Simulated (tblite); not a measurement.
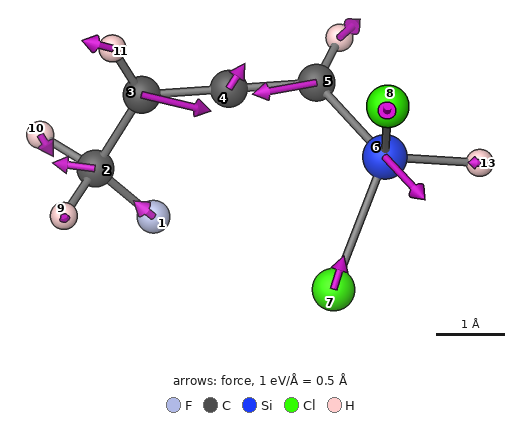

Starting geometry of C₄H₅Cl₂FSi with the computed forces as purple arrows. Style: ball-and-stick. Shown at a tilt.

The calculation used tblite 0.8.0, GFN2-xTB geometry optimisation, gas phase. 

### Is this structure relaxed? If not, where do the atoms go?

It isn't relaxed: the largest force vector, on a C atom, is 2.22 eV/Å. The final displacements have little in common with the starting forces (cosine between the two patterns 0.14). A Cl atom moves most after the best rigid fit: 1.61 Å. Largest moves by element: Cl 1.61 Å, H 0.96 Å, F 0.53 Å, C 0.42 Å, Si 0.18 Å. Among the contacts that change: Cl–Si 2.099 → 2.015 Å, C–Si 1.834 → 1.887 Å, C–H 1.046 → 1.082 Å, H–Si 1.479 → 1.456 Å. Bond angles that change, for instance: C–C–H 127.5° → 114.6°, Si–C–H 127.7° → 117.6°, C–C–Si 114.0° → 123.3°. Among other motions, groups turn about C–Si by about 60°. Over 116 geometry steps the energy falls by 0.441 eV. Cost: 1.7 s on 1 thread of Arm Neoverse N1, on a shared host.
